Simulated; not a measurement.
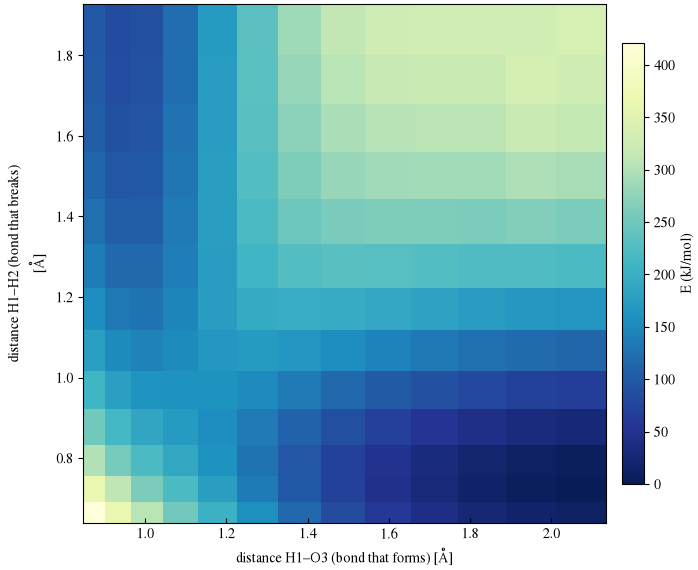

Energy landscape of the reacting system H₃O₂ (fragments H₂ + HO₂ where the first distance is long, H₂O₂ + H where the second is long), spin multiplicity 2. First axis: distance H1–O3 (bond that forms). Second axis: distance H1–H2 (bond that breaks). Relaxed at each point: all other coordinates. The scan uses a 13 × 13 grid. Points are written as (first, second). Energies are in kJ/mol, from the lowest grid point. Energies and slopes of some neighbouring points disagree (a jump in structure or state, or too coarse a mesh). In part of the range the unrestricted reference is strongly spin-contaminated. Level of theory: UHF/def2-TZVP.

Drawn: one coloured cell a grid point. 

Summarise what can be read from the map.

Answer. The lowest grid point is at (2.073 Å, 0.720 Å). It lies in a valley that leaves the map towards separated partners. The energy also falls towards the edge at (0.927 Å, 1.866 Å) (81 kJ/mol above the lowest), where a further well may lie outside the range. The highest grid point, (0.873 Å, 0.666 Å), lies 421 kJ/mol above the lowest.

The whole map (169 points run) took 22 min on 1 thread of Arm Neoverse N1 (shared host).
